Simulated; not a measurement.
# Ca2Se3: a trial structure relaxed, part 2 of 4

Aim: relax Ca2Se3 from this start, tetradymite type (R-3m, No. 166), and see where it ends.

DFT PBE, scalar-relativistic, plane waves, PAW. Earlier steps stand in the parts before.

## 3. Rough relaxation on the coarse mesh

input.yaml

```yaml
crystal:
  lattice:
    - [2.0419711361, 1.1789325851, 9.4655720171]
    - [-2.0419711361, 1.1789325851, 9.4655720171]
    - [0.0, -2.3578651702, 9.4655720171]
  atoms:
    - { symbol: Ca, position: [0.4, 0.4, 0.4] }
    - { symbol: Ca, position: [0.6, 0.6, 0.6] }
    - { symbol: Se, position: [0.0, 0.0, 0.0] }
    - { symbol: Se, position: [0.2095, 0.2095, 0.2095] }
    - { symbol: Se, position: [0.7905, 0.7905, 0.7905] }
basis:
  ecutwfc: 420
kpoints:
  mp_grid: { grid: [6, 6, 6] }
hamiltonian:
  xc: pbe
scf:
  occupations: { method: gaussian, width: 0.1 }
  lower_state_search: "off"
output:
  forces: true
  stress: true
  eigenvalues: true
relax:
  adjacent_minimum: "off"
  f_tol: 0.04
  max_steps: 70
  cell: { stress_tol: 0.4 }
```

Run with:

```console
$ dft run input.yaml --threads 1 --pin off --max-ram 2560MiB --backend cpu --events-out ev --progress --plain --runs-dir out
```

The program printed:

```text
Warning: RAYON_NUM_THREADS=1 ignored (pool sized by the plan → 1); use --threads N
basis.fft_grid_basis auto: the FFT boxes are laid along the combinations [[1, 0, -1], [0, 1, -1], [0, 0, 1]] of the cell's own vectors, 4.084, 4.084 and 9.755 Å long. The dense box has 30×30×72 points. Along the cell's own vectors, as sized, it would have 72×72×72, 5.76 times as many. Of the 12 symmetry operations that the crystal satisfies within crystal.symmetry.tolerance (time reversal apart; of a slab, those that keep its plane) the dense box along the cell's own vectors carries 12, and the one as laid loses 8 of those. basis.fft_grid_basis: typed keeps the cell's own vectors: state it where this run's energies or levels are differenced outside the engine with another run's, or held beside a run that keeps those vectors.
Engine: dft, aarch64-unknown-linux-gnu
Pseudopotentials: kind: paw
Pseudopotential: Ca, paw, valence charge 10, recommended cutoff 420 eV (normal), Ca.paw
Pseudopotential: Se, paw, valence charge 16, recommended cutoff 420 eV (normal), Se.paw
Functional definition: PBE
  parameter kappa = 0.804
  parameter beta = 0.06672455060314922
  exchange = pbe_x(kappa = kappa, mu = beta*pi^2/3)
  correlation = pbe_c(beta = beta)
Crystal: 5 atoms, lattice volume = 136.721 Å³
Basis set: ecut = 420 eV, 2641 PW (Γ), FFT grids on a1−a3, a2−a3, a3, exchange–correlation on 60×60×144 points (8 copies of the dense FFT grid, shifted against one another)
Bands: 41, of which v1, the nominal top of the filled ones, is band 34 counted from 1 (33 counted from 0)
Symmetry: 12 space group operations
Space group: R-3m (ITA 166), of the structure as read, at distance tolerance 5.2e-5 Å
k-points: 32 of 216
Non-local potential: Ca, projectors of the file, l = 0: 3, l = 1: 2, l = 2: 2
Non-local potential: Se, projectors of the file, l = 0: 2, l = 1: 2, l = 2: 3, l = 3: 1
PAW form: soft (Blöchl's): semilocal exchange-correlation on the pseudo side does not see the compensation charge
PAW one-centre angular grid: Ca, 110 points (default); XC on 64 Gauss nodes
PAW one-centre angular grid: Se, 590 points (default); XC on 64 Gauss nodes
Initial density: superposition of atomic densities (neutral atoms: chi_scale 0, normalization atom), corrected by the library's trained network
Initial wavefunctions: pseudopotential atomic-orbital guess
Functional: x = pbe(κ = 0.804, μ = 0.2195149727645171), c = pbe(β = 0.06672455060314922)
SCF iter   1: F=—  HF=-20046.578658 eV  |F-HF|=—  |Δ(HF+E_count)|=         —  Δρ=1.25e-3  dr2=2.14e-3  ethr=1.77e-3  ⟨swp⟩=8.6  Hψ=6156  notcnv=0  defer=28
preconditioner: auto → LDOS  [metal: Δε(μ)=0.011 eV  Ē_g=8.215 eV  σ=0.100 eV  W_gap=0.06  n_scr=36 (ndim 8)  ℏωp=14.9 eV  f_vac=0.012  D(μ)=8.61/eV (n_scr^D=88)  β→1.0]
SCF iter   2: F=—  HF=-20046.578864 eV  |F-HF|=—  |Δ(HF+E_count)|=   2.06e-4  Δρ=1.04e-3  dr2=2.17e-3  ethr=3.15e-6  ⟨swp⟩=2.0  Hψ=2341  notcnv=0  defer=34
SCF iter   3: F=—  HF=-20046.578453 eV  |F-HF|=—  |Δ(HF+E_count)|=   4.11e-4  Δρ=1.55e-4  dr2=8.93e-5  ethr=3.15e-6  ⟨swp⟩=2.0  Hψ=1595  notcnv=0  defer=34
SCF iter   4: F=—  HF=-20046.578449 eV  |F-HF|=—  |Δ(HF+E_count)|=   3.99e-6  Δρ=7.80e-5  dr2=1.40e-5  ethr=1.31e-7  ⟨swp⟩=2.0  Hψ=2021  notcnv=0  defer=34
SCF iter   5: F=—  HF=-20046.578446 eV  |F-HF|=—  |Δ(HF+E_count)|=   2.89e-6  Δρ=2.24e-5  dr2=1.27e-6  ethr=2.06e-8  ⟨swp⟩=2.0  Hψ=2025  notcnv=0  defer=34
SCF iter   6: F=—  HF=-20046.578446 eV  |F-HF|=—  |Δ(HF+E_count)|=   1.90e-7  Δρ=6.95e-6  dr2=1.08e-7  ethr=1.87e-9  ⟨swp⟩=2.0  Hψ=2011  notcnv=0  defer=34
SCF iter   7: F=-20046.578446 eV  HF=-20046.578446 eV  |F-HF|=6.99e-8  |Δ(HF+E_count)|=   2.97e-8  Δρ=3.96e-6  dr2=7.90e-8  ethr=1.47e-10  ⟨swp⟩=9.3  Hψ=5289  notcnv=0
SCF 1 converged in 7 iterations: F = -20046.578446 eV  dr2 = 7.90e-8
relax step   1: F+E_penalty+E_count = -20046.57844577 eV  Δ(F+E_penalty+E_count) = +0.000e0 eV  max|allowed force component| = 6.918e-1 eV/Å  Δτ_max = 0.0000 Å  P = +0.966 GPa  Ω = 136.721 Å³  (7 SCF iters, dr2 threshold 1.00e-7 eV, accepted)
Crystal: 5 atoms, lattice volume = 139.398 Å³
Basis set: ecut = 420 eV, 2713 PW (Γ), FFT grids on a1−a3, a2−a3, a3, exchange–correlation on 60×60×144 points (8 copies of the dense FFT grid, shifted against one another)
Initial density: handed on by an earlier stage of this run
Initial wavefunctions: those handed on with the density
iter 1 solved again at ethr=6.70e-4 eV; its pass at ethr=3.10e-3 eV (dr2=4.55e-1 eV) is discarded
SCF iter   1: F=—  HF=-20046.821333 eV  |F-HF|=—  |Δ(HF+E_count)|=         —  Δρ=1.16e-2  dr2=4.60e-1  ethr=6.70e-4  ⟨swp⟩=2.1  Hψ=8865  notcnv=0
preconditioner: auto → LDOS  [metal: Δε(μ)=0.033 eV  Ē_g=8.134 eV  σ=0.100 eV  W_gap=0.19  n_scr=36 (ndim 8)  ℏωp=14.8 eV  f_vac=0.022  D(μ)=9.45/eV (n_scr^D=106)  β→1.0]
SCF iter   2: F=—  HF=-20046.759422 eV  |F-HF|=—  |Δ(HF+E_count)|=   6.19e-2  Δρ=1.03e-2  dr2=1.42e-1  ethr=6.70e-4  ⟨swp⟩=4.3  Hψ=2396  notcnv=0
SCF iter   3: F=—  HF=-20046.710426 eV  |F-HF|=—  |Δ(HF+E_count)|=   4.90e-2  Δρ=2.26e-3  dr2=3.87e-2  ethr=2.09e-4  ⟨swp⟩=2.0  Hψ=2286  notcnv=0  defer=57
SCF iter   4: F=—  HF=-20046.703630 eV  |F-HF|=—  |Δ(HF+E_count)|=   6.80e-3  Δρ=1.13e-3  dr2=8.41e-3  ethr=5.69e-5  ⟨swp⟩=2.4  Hψ=1752  notcnv=0  defer=57
SCF iter   5: F=—  HF=-20046.702402 eV  |F-HF|=—  |Δ(HF+E_count)|=   1.23e-3  Δρ=6.44e-4  dr2=1.38e-3  ethr=1.24e-5  ⟨swp⟩=2.0  Hψ=2157  notcnv=0  defer=57
SCF iter   6: F=—  HF=-20046.702153 eV  |F-HF|=—  |Δ(HF+E_count)|=   2.50e-4  Δρ=3.28e-4  dr2=3.16e-4  ethr=2.03e-6  ⟨swp⟩=2.0  Hψ=2062  notcnv=0  defer=58
SCF iter   7: F=—  HF=-20046.702195 eV  |F-HF|=—  |Δ(HF+E_count)|=   4.19e-5  Δρ=1.21e-4  dr2=2.70e-5  ethr=4.65e-7  ⟨swp⟩=2.0  Hψ=2404  notcnv=0  defer=58
SCF iter   8: F=—  HF=-20046.702180 eV  |F-HF|=—  |Δ(HF+E_count)|=   1.43e-5  Δρ=5.82e-5  dr2=8.59e-6  ethr=3.97e-8  ⟨swp⟩=2.0  Hψ=2354  notcnv=0  defer=58
SCF iter   9: F=-20046.702182 eV  HF=-20046.702182 eV  |F-HF|=2.50e-8  |Δ(HF+E_count)|=   1.40e-6  Δρ=1.04e-5  dr2=1.70e-7  ethr=7.35e-10  ⟨swp⟩=10.7  Hψ=7887  notcnv=0
SCF 2 converged in 9 iterations: F = -20046.702182 eV  dr2 = 1.70e-7
relax step   2: F+E_penalty+E_count = -20046.70218173 eV  Δ(F+E_penalty+E_count) = -1.237e-1 eV  max|allowed force component| = 3.301e-1 eV/Å  Δτ_max = 0.1496 Å  P = -0.119 GPa  Ω = 139.398 Å³  energy of the carried Pulay correction = -1.096e-4 eV  (9 SCF iters, dr2 threshold 5.00e-7 eV, accepted)
Crystal: 5 atoms, lattice volume = 137.968 Å³
iter 1 solved again at ethr=1.07e-4 eV; its pass at ethr=3.10e-3 eV (dr2=7.28e-2 eV) is discarded
SCF iter   1: F=—  HF=-20046.744180 eV  |F-HF|=—  |Δ(HF+E_count)|=         —  Δρ=6.44e-3  dr2=7.61e-2  ethr=1.07e-4  ⟨swp⟩=2.2  Hψ=7304  notcnv=0
preconditioner: auto → LDOS  [metal: Δε(μ)=0.010 eV  Ē_g=8.168 eV  σ=0.100 eV  W_gap=0.06  n_scr=36 (ndim 8)  ℏωp=14.8 eV  f_vac=0.010  D(μ)=10.76/eV (n_scr^D=136)  β→1.0]
SCF iter   2: F=—  HF=-20046.740757 eV  |F-HF|=—  |Δ(HF+E_count)|=   3.42e-3  Δρ=6.05e-3  dr2=5.26e-2  ethr=1.07e-4  ⟨swp⟩=2.7  Hψ=2671  notcnv=0
SCF iter   3: F=—  HF=-20046.723198 eV  |F-HF|=—  |Δ(HF+E_count)|=   1.76e-2  Δρ=6.62e-4  dr2=1.74e-3  ethr=7.73e-5  ⟨swp⟩=2.0  Hψ=1920  notcnv=0  defer=1
SCF iter   4: F=—  HF=-20046.723121 eV  |F-HF|=—  |Δ(HF+E_count)|=   7.65e-5  Δρ=2.86e-4  dr2=4.72e-4  ethr=2.56e-6  ⟨swp⟩=2.1  Hψ=2089  notcnv=0  defer=1
SCF iter   5: F=—  HF=-20046.723051 eV  |F-HF|=—  |Δ(HF+E_count)|=   7.04e-5  Δρ=1.46e-4  dr2=1.14e-4  ethr=6.94e-7  ⟨swp⟩=2.0  Hψ=2207  notcnv=0  defer=1
SCF iter   6: F=—  HF=-20046.723029 eV  |F-HF|=—  |Δ(HF+E_count)|=   2.16e-5  Δρ=8.57e-5  dr2=3.54e-5  ethr=1.67e-7  ⟨swp⟩=2.0  Hψ=2341  notcnv=0  defer=1
SCF iter   7: F=—  HF=-20046.723025 eV  |F-HF|=—  |Δ(HF+E_count)|=   4.46e-6  Δρ=4.81e-5  dr2=5.70e-6  ethr=5.20e-8  ⟨swp⟩=2.0  Hψ=2410  notcnv=0  defer=1
SCF iter   8: F=—  HF=-20046.723026 eV  |F-HF|=—  |Δ(HF+E_count)|=   1.46e-6  Δρ=1.67e-5  dr2=6.90e-7  ethr=8.39e-9  ⟨swp⟩=3.0  Hψ=2519  notcnv=0  defer=1
SCF iter   9: F=-20046.723026 eV  HF=-20046.723026 eV  |F-HF|=7.36e-9  |Δ(HF+E_count)|=   6.79e-8  Δρ=5.06e-6  dr2=5.03e-8  ethr=7.35e-10  ⟨swp⟩=8.0  Hψ=6289  notcnv=0
SCF 3 converged in 9 iterations: F = -20046.723026 eV  dr2 = 5.03e-8
relax step   3: F+E_penalty+E_count = -20046.72302621 eV  Δ(F+E_penalty+E_count) = -2.084e-2 eV  max|allowed force component| = 8.853e-2 eV/Å  Δτ_max = 0.0734 Å  P = +0.002 GPa  Ω = 137.968 Å³  energy of the carried Pulay correction = -5.132e-5 eV  (9 SCF iters, dr2 threshold 5.00e-7 eV, accepted)
Crystal: 5 atoms, lattice volume = 138.326 Å³
Basis set: ecut = 420 eV, 2659 PW (Γ), FFT grids on a1−a3, a2−a3, a3, exchange–correlation on 60×60×144 points (8 copies of the dense FFT grid, shifted against one another)
iter 1 solved again at ethr=4.27e-6 eV; its pass at ethr=3.10e-3 eV (dr2=2.90e-3 eV) is discarded
SCF iter   1: F=—  HF=-20046.725757 eV  |F-HF|=—  |Δ(HF+E_count)|=         —  Δρ=1.36e-3  dr2=2.91e-3  ethr=4.27e-6  ⟨swp⟩=2.1  Hψ=6992  notcnv=0
preconditioner: auto → LDOS  [metal: Δε(μ)=0.008 eV  Ē_g=8.182 eV  σ=0.100 eV  W_gap=0.04  n_scr=36 (ndim 8)  ℏωp=14.8 eV  f_vac=0.015  D(μ)=10.59/eV (n_scr^D=136)  β→1.0]
SCF iter   2: F=—  HF=-20046.725655 eV  |F-HF|=—  |Δ(HF+E_count)|=   1.02e-4  Δρ=1.14e-3  dr2=2.19e-3  ethr=4.27e-6  ⟨swp⟩=2.0  Hψ=2432  notcnv=0
SCF iter   3: F=—  HF=-20046.724998 eV  |F-HF|=—  |Δ(HF+E_count)|=   6.57e-4  Δρ=1.35e-4  dr2=6.60e-5  ethr=3.21e-6  ⟨swp⟩=2.0  Hψ=1865  notcnv=0
SCF iter   4: F=—  HF=-20046.724998 eV  |F-HF|=—  |Δ(HF+E_count)|=   1.37e-7  Δρ=5.42e-5  dr2=1.62e-5  ethr=9.71e-8  ⟨swp⟩=2.0  Hψ=1473  notcnv=0
SCF iter   5: F=—  HF=-20046.724997 eV  |F-HF|=—  |Δ(HF+E_count)|=   1.69e-6  Δρ=3.11e-5  dr2=4.34e-6  ethr=2.39e-8  ⟨swp⟩=2.0  Hψ=2079  notcnv=0
SCF iter   6: F=—  HF=-20046.724996 eV  |F-HF|=—  |Δ(HF+E_count)|=   5.56e-7  Δρ=1.79e-5  dr2=1.05e-6  ethr=6.38e-9  ⟨swp⟩=2.0  Hψ=2203  notcnv=0
SCF iter   7: F=-20046.724996 eV  HF=-20046.724996 eV  |F-HF|=1.82e-7  |Δ(HF+E_count)|=   1.33e-7  Δρ=9.97e-6  dr2=2.90e-7  ethr=7.20e-10  ⟨swp⟩=6.8  Hψ=6090  notcnv=0
SCF 4 converged in 7 iterations: F = -20046.724996 eV  dr2 = 2.90e-7
relax step   4: F+E_penalty+E_count = -20046.72499576 eV  Δ(F+E_penalty+E_count) = -1.970e-3 eV  max|allowed force component| = 1.523e-2 eV/Å  Δτ_max = 0.0222 Å  P = -0.014 GPa  Ω = 138.326 Å³  energy of the carried Pulay correction = -6.594e-5 eV  (7 SCF iters, dr2 threshold 4.90e-7 eV, accepted)
Basis set: ecut = 420 eV, 2659 PW (Γ), FFT grids on a1−a3, a2−a3, a3, exchange–correlation on 60×60×128 points (8 copies of the dense FFT grid, shifted against one another)
Initial wavefunctions: pseudopotential atomic-orbital guess (no wavefunctions were taken with the density)
iter 1 solved again at ethr=3.49e-7 eV; its pass at ethr=3.10e-3 eV (dr2=2.38e-4 eV) is discarded
SCF iter   1: F=—  HF=-20046.718789 eV  |F-HF|=—  |Δ(HF+E_count)|=         —  Δρ=4.75e-4  dr2=8.71e-6  ethr=3.49e-7  ⟨swp⟩=2.8  Hψ=9011  notcnv=0
preconditioner: auto → LDOS  [metal: Δε(μ)=0.006 eV  Ē_g=8.180 eV  σ=0.100 eV  W_gap=0.04  n_scr=36 (ndim 8)  ℏωp=14.8 eV  f_vac=0.014  D(μ)=10.59/eV (n_scr^D=136)  β→1.0]
SCF iter   2: F=—  HF=-20046.725039 eV  |F-HF|=—  |Δ(HF+E_count)|=   6.25e-3  Δρ=1.75e-5  dr2=7.19e-7  ethr=1.28e-8  ⟨swp⟩=2.1  Hψ=1713  notcnv=0
SCF iter   3: F=—  HF=-20046.725040 eV  |F-HF|=—  |Δ(HF+E_count)|=   1.73e-6  Δρ=7.48e-6  dr2=1.31e-7  ethr=1.06e-9  ⟨swp⟩=2.0  Hψ=2120  notcnv=0
SCF iter   4: F=—  HF=-20046.725040 eV  |F-HF|=—  |Δ(HF+E_count)|=   6.75e-8  Δρ=4.62e-6  dr2=5.99e-8  ethr=1.93e-10  ⟨swp⟩=2.0  Hψ=2408  notcnv=0
SCF iter   5: F=—  HF=-20046.725040 eV  |F-HF|=—  |Δ(HF+E_count)|=   5.37e-9  Δρ=1.22e-6  dr2=6.80e-9  ethr=8.81e-11  ⟨swp⟩=2.0  Hψ=2087  notcnv=0
SCF iter   6: F=-20046.725040 eV  HF=-20046.725040 eV  |F-HF|=5.02e-10  |Δ(HF+E_count)|=   2.39e-9  Δρ=6.83e-7  dr2=1.79e-9  ethr=4.71e-12  ⟨swp⟩=5.0  Hψ=4407  notcnv=0
SCF 5 converged in 6 iterations: F = -20046.725040 eV  dr2 = 1.79e-9
relax step   5: F+E_penalty+E_count = -20046.72504031 eV  Δ(F+E_penalty+E_count) = -4.455e-5 eV  max|allowed force component| = 1.507e-2 eV/Å  Δτ_max = 0.0000 Å  P = -0.015 GPa  Ω = 138.326 Å³  stress off target by 7.05e-2 GPa  SCF on the basis re-selected at this cell (its energy is not comparable with the rows above)  (6 SCF iters)
basis re-selected at this cell: Δ(F+E_penalty+E_count) = -4.455e-5 eV, ΔP = -0.001 GPa vs the last step (what re-selecting the basis moved, of the pressure what is left beyond the Pulay correction that the steps carried, after the strain that the cell walked since its last selection, with what the two solves' SCF thresholds leave and, on support functions, any second-order correction that the steps lacked; it is no measure of the basis error at this ecutwfc). The dense FFT grid was sized anew with the basis: this SCF ran on 30×30×64 points, the steps before it on 30×30×72, so part of this shift can come from that change (see relax.cell in the input reference). This SCF's stress stands 7.05e-2 GPa from its target on what of the cell is left free (relax.cell.stress_tol is 4.00e-1 GPa) and its largest allowed force component is 1.51e-2 eV/Å (relax.f_tol is 4.00e-2 eV/Å): within both
SCF converged after 6 iterations
Free energy (F): -20046.725040 eV
Harris-Foulkes:  -20046.725040 eV  (|F-HF|=5.02e-10)
Internal energy: -20046.672129 eV  (E = F + TS)
E sigma→0 (E₀):  -20046.698585 eV
Entropy (-TS):   -0.052912 eV (-10.582 meV/atom)
Fermi energy:    6.240683 eV
--- Per-component energies (eV) ---
  E_band       = -1472.284577
  E_kinetic    = 911.367834
  E_local      = -9042.488548  (includes V_loc(G=0)·N_el)
  E_nonlocal   = -1660.628299
  E_hartree    = 4214.270908
  E_xc         = -587.248939
  E_vxc        = -637.026054  (∫ρ·V_xc dr)
  E_paw        = -7450.414809  (= ΣΔE_a)
  E_vpaw       = 527.952149  (= ΣTr[D̂ρ^β])
  E_aug_tail   = -0.001790  (compensation charges beyond the density's cutoff)
  E_ewald      = -6431.528486
  E_smearing   = -0.052912  (= −TS)
  E_closure    = -0.000000  (closes the sum)
  Σ components = -20046.725040   (vs F -20046.725040, Δ=0.00e0)
--- Forces (eV/Å), atoms counted from 1 ---
  atom   1  Ca    -0.00000000    -0.00000000     0.01507348
  atom   2  Ca     0.00000000     0.00000000    -0.01507348
  atom   3  Se    -0.00000000    -0.00000000    -0.00000000
  atom   4  Se     0.00000000     0.00000000     0.00980928
  atom   5  Se    -0.00000000    -0.00000000    -0.00980928
  max |Σ_I F_I| component: 1.73e-18 eV/Å
--- Stress (GPa, compression-positive) ---
        0.012814      -0.000000      -0.000000
        0.000000       0.012814       0.000000
        0.000000       0.000000      -0.070536
  P = ⅓ Tr σ = -0.0150 GPa (-0.150 kbar)
--- Band table (eV; the first three rows and the last of 32) ---
  k-point 0: bands = ["-40.2929", "-40.2921", "-40.2789", "-40.2789", "-40.2769", "-40.2769", "-40.2301", "-40.2301", "-40.2300", "-40.2300", "-40.0355", "-40.0355", "-40.0331", "-40.0270", "-40.0270", "-33.6626", "-33.6597", "-14.7325", "-14.6785", "-14.6656", "-14.6656", "-14.6624", "-14.6624", "-5.9369", "-5.4219", "-4.7187", "3.5585", "3.9631", "5.1276", "5.1276", "5.5574", "5.5574", "6.5275", "6.5275", "6.8003", "9.7590", "10.2581", "10.2581", "10.2964", "10.6495", "10.9375"]
  k-point 1: bands = ["-40.2928", "-40.2922", "-40.2789", "-40.2788", "-40.2770", "-40.2769", "-40.2302", "-40.2302", "-40.2299", "-40.2299", "-40.0355", "-40.0355", "-40.0331", "-40.0270", "-40.0270", "-33.6613", "-33.6587", "-14.7245", "-14.6902", "-14.6813", "-14.6717", "-14.6712", "-14.6649", "-5.7911", "-5.3871", "-4.7084", "3.5269", "3.8458", "4.8971", "5.0176", "5.2432", "5.4810", "5.8568", "6.3691", "6.5153", "9.6223", "10.3840", "10.5500", "10.9102", "11.0581", "11.1547"]
  k-point 2: bands = ["-40.2927", "-40.2923", "-40.2790", "-40.2786", "-40.2773", "-40.2768", "-40.2303", "-40.2302", "-40.2299", "-40.2297", "-40.0356", "-40.0355", "-40.0330", "-40.0270", "-40.0269", "-33.6586", "-33.6569", "-14.7352", "-14.7194", "-14.6987", "-14.6811", "-14.6712", "-14.6709", "-5.4408", "-5.3150", "-4.7379", "3.3900", "3.5207", "4.0039", "4.8690", "4.8716", "5.1771", "5.6608", "6.2265", "6.2549", "9.1045", "10.5091", "10.8951", "11.1815", "11.5983", "11.7209"]
  k-point 31: bands = ["-40.2929", "-40.2921", "-40.2789", "-40.2789", "-40.2769", "-40.2769", "-40.2301", "-40.2301", "-40.2300", "-40.2300", "-40.0355", "-40.0355", "-40.0331", "-40.0270", "-40.0270", "-33.6625", "-33.6597", "-14.7310", "-14.6800", "-14.6656", "-14.6656", "-14.6624", "-14.6624", "-5.8136", "-5.6253", "-4.6286", "3.0273", "5.0172", "5.0172", "5.2456", "5.7324", "5.9138", "5.9138", "6.2348", "6.2348", "9.8269", "10.1646", "10.1646", "10.8340", "10.9592", "11.1380"]
--- Relaxed structure (4 steps of the walk, 4 accepted, 1 SCFs on fresh bases) ---
  F+E_penalty+E_count = -20046.72504031 eV   max|allowed force component| = 1.507e-2 eV/Å   (the final SCF, on the basis selected at the relaxed cell)
  cell:  # Å, volume = 138.3260 Å³
    - [2.095300924751437, 1.2097225529385145, 9.095371367130616]
    - [-2.095300924751437, 1.2097225529385145, 9.095371367130616]
    - [-1.1282347517488941e-33, -2.419445105877029, 9.095371367130616]
  atoms:
    - { symbol: Ca, position: [0.3969493735135191, 0.3969493735135191, 0.3969493735135191] }
    - { symbol: Ca, position: [0.6030506264864809, 0.6030506264864809, 0.6030506264864809] }
    - { symbol: Se, position: [-9.041153701743419e-19, -9.041153701743405e-19, -9.041153701743409e-19] }
    - { symbol: Se, position: [0.20746562334001925, 0.20746562334001925, 0.20746562334001925] }
    - { symbol: Se, position: [0.7925343766599806, 0.7925343766599806, 0.7925343766599806] }
```

Run time: 50 s. Hardware: 1 thread of Arm Neoverse V2, shared host; peak memory 0.46 GiB.

Step by step:

| step | E - E(step 1) (eV/cell) | largest force component (eV/Å) | pressure (GPa) | volume (Å³) |
| --- | --- | --- | --- | --- |
| 1 | 0.0000 | 0.6918 | 0.97 | 136.72 |
| 2 | -0.1237 | 0.3301 | -0.12 | 139.40 |
| 3 | -0.1446 | 0.0885 | 0.00 | 137.97 |
| 4 | -0.1466 | 0.0152 | -0.01 | 138.33 |
| 5 | -0.1466 | 0.0151 | -0.01 | 138.33 |

Step 1 is the start. Step 5 repeats the geometry before it on a plane-wave basis chosen anew for that cell, so its energy need not be comparable with the rows above.

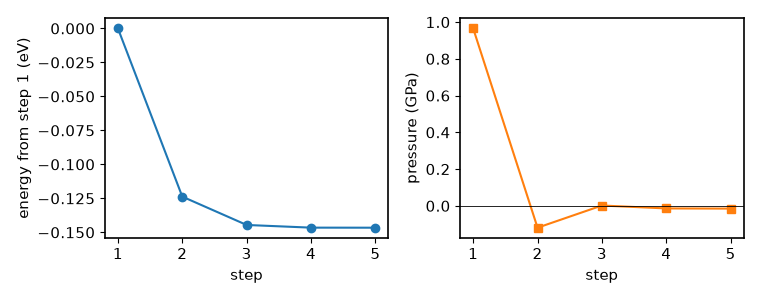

Energy and pressure along the relaxation.

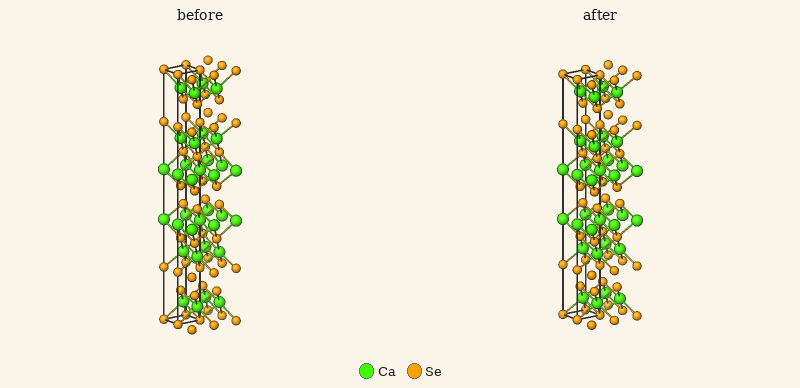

The structure before (left) and after (right) the relaxation, drawn at the same scale.

Lengths and angles in the start's conventional setting:

|  | before | after | change |
| --- | --- | --- | --- |
| a (Å) | 4.084 | 4.191 | +2.6 % |
| b (Å) | 4.084 | 4.191 | +2.6 % |
| c (Å) | 28.397 | 27.286 | -3.9 % |
| volume (Å³/atom) | 27.34 | 27.67 | +1.2 % |
| shortest distance (Å) | 2.863 | 2.956 | +3.3 % |
| space group (0.01 Å) | R-3m | R-3m | same |

The run keeps the 12 symmetry operations of the start, so it could not have lowered the symmetry.

(Part 2 of 4 ends here.)
